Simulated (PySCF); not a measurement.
Single-point calculation of SnBrF

System: SnBrF.
Method: MP2/STO-3G, UHF (PySCF 2.14.0).

A bond length was changed on purpose from its optimised value. The run did not end well.

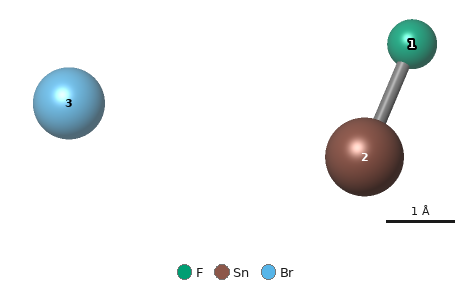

*The structure as given in the input (ball-and-stick view, seen at a tilt; atoms are numbered from 1 in the order of the input). Sticks mark near contacts.*

What the run reported:

- outcome: not converged
- total energy: −8605.947684 hartree
- SCF energy: −8605.906557 hartree
- correlation energy: −0.041127 hartree
- basis functions: 50
- ⟨S²⟩: 1.004
- HOMO of the SCF reference: −3.34 eV
- LUMO of the SCF reference: 2.70 eV
- hardware: 1 thread of Intel Xeon (Granite Rapids), 96 GiB of memory available, shared host
- wall time: 2.8 s
- peak memory: 0.12 GiB

Diagnosis:

The run did not converge. Its last values are not results. The record of the run, not the program, notes: spin contamination; no relativistic term for heavy atoms.

Input (input.py):
```python
from pyscf import gto, scf, mp

molecule = gto.Mole()
molecule.atom = '''
F     -2.707368     1.239860    -1.356264
Sn    -2.400668    -0.671540    -1.384164
Br     1.568700    -0.651200     0.792400
'''
molecule.verbose = 3
molecule.spin = 0
molecule.charge = 0
molecule.basis = 'sto-3g'
molecule.max_memory = 1860
molecule.build()

myscf = scf.UHF(molecule)
myscf.conv_tol = 1e-10
myscf.kernel()
if not myscf.converged:
    myscf = myscf.newton().run(myscf.mo_coeff, myscf.mo_occ)
for _ in range(3):
    mo, _, stable, _ = myscf.stability(return_status=True)
    if stable:
        break
    myscf.kernel(myscf.make_rdm1(mo, myscf.mo_occ))

pt = mp.MP2(myscf, frozen=28).run()
etot = pt.e_tot
print('E = %.10f Eh' % etot)
```

Run as:
```bash
OMP_NUM_THREADS=1 python input.py
```

Output:
```
WARN: HOMO -0.0171292092426583 >= LUMO -0.0162606925772157

converged SCF energy = -8605.82510676718  <S^2> = 0.10740178  2S+1 = 1.1956618
<class 'pyscf.scf.uhf.UHF'> wavefunction has an internal instability
converged SCF energy = -8605.83073836476  <S^2> = 0.42110734  2S+1 = 1.6384228
<class 'pyscf.scf.uhf.UHF'> wavefunction has an internal instability
converged SCF energy = -8605.90644475058  <S^2> = 1.003802  2S+1 = 2.239466
<class 'pyscf.scf.uhf.UHF'> wavefunction has an internal instability
SCF not converged.
SCF energy = -8605.90655665706 after 50 cycles  <S^2> = 1.0038552  2S+1 = 2.2395135
E(UMP2) = -8605.94768411879  E_corr = -0.0411274617277698
E(SCS-UMP2) = -8605.94935697427  E_corr = -0.0428003172076771
E = -8605.9476841188 Eh
```
